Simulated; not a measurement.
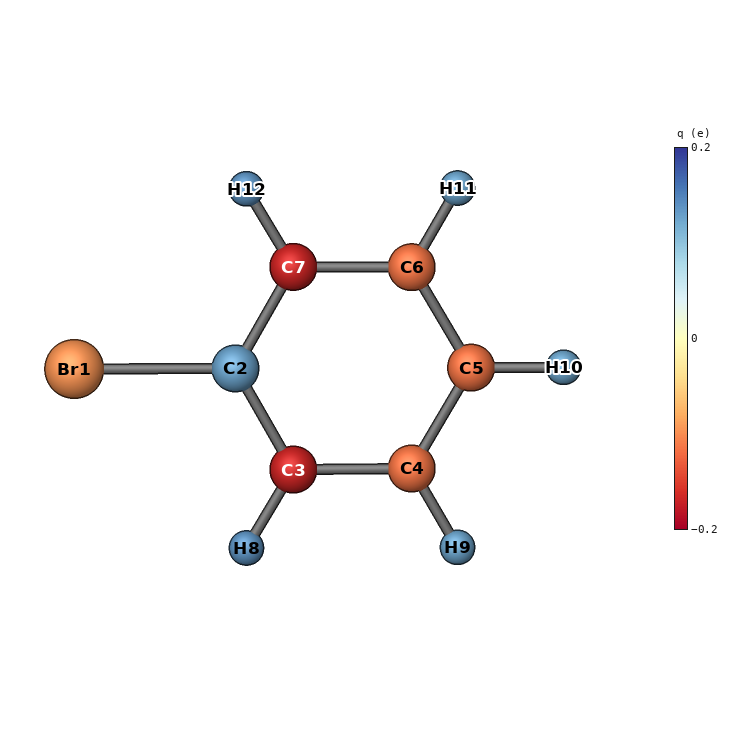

Atoms are coloured by their Mulliken charges. Computed geometry: PBE0-D4/def2-TZVP optimisation. Properties computed with RKS PBE0-D4/def2-TZVP.

Give the Mulliken charges atom by atom.

```json
{"atom": "Br1", "value (e)": "−0.10"}
{"atom": "C2", "value (e)": "0.13"}
{"atom": "C3", "value (e)": "−0.17"}
{"atom": "C4", "value (e)": "−0.11"}
{"atom": "C5", "value (e)": "−0.11"}
{"atom": "C6", "value (e)": "−0.11"}
{"atom": "C7", "value (e)": "−0.17"}
{"atom": "H8", "value (e)": "0.14"}
{"atom": "H9", "value (e)": "0.12"}
{"atom": "H10", "value (e)": "0.12"}
{"atom": "H11", "value (e)": "0.12"}
{"atom": "H12", "value (e)": "0.14"}
```

Mulliken values depend strongly on the basis set and can even reverse the polarity of a bond.

The PBE0-D4/def2-TZVP vibrational analysis behind this (12 atoms in its input) needed 1.8 min of wall time on one NVIDIA H100 GPU, with 4 threads (processor not recorded). The GPU was shared, so the time is rough. The program was a development build.
